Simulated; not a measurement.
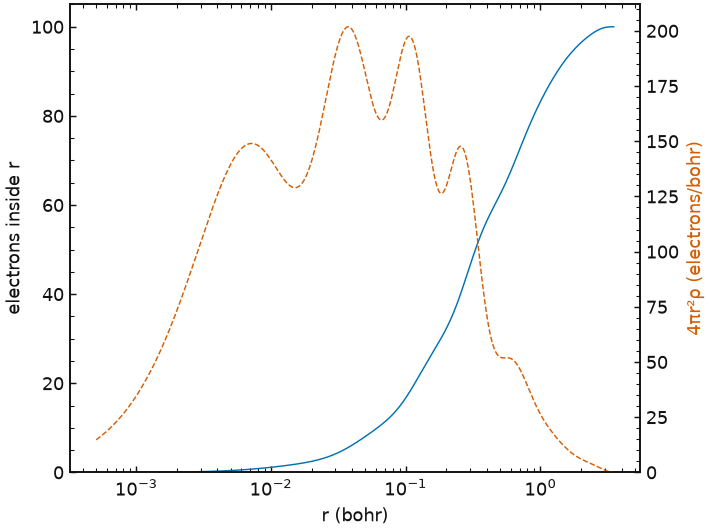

System: the neutral fermium atom, configuration [Rn] 5f12 7s2 (high spin). It sits in a hard spherical wall of radius 3.5 bohr. Level of theory: scalar-relativistic Kohn-Sham, r2SCAN, spin-polarised, spherical densities, finite nucleus. Computed with the in-house radial solver.

The plot shows the number of electrons inside radius r (solid) and the radial density 4πr²ρ (dashed).

### Read the plot.

The count levels off at 100 electrons. Half of them lie within 0.329 bohr, 90 % within 1.34 bohr and 99 % within 2.58 bohr. The radial density has minima at 0.0151, 0.0662, 0.184 and 0.534 bohr, where the count stands at 1.8, 10.7, 30.3 and 64.0; these part the shells that the density resolves.

Run time: the run behind this needed 0.37 s on one thread of Arm Neoverse N1. The host was shared with other jobs.
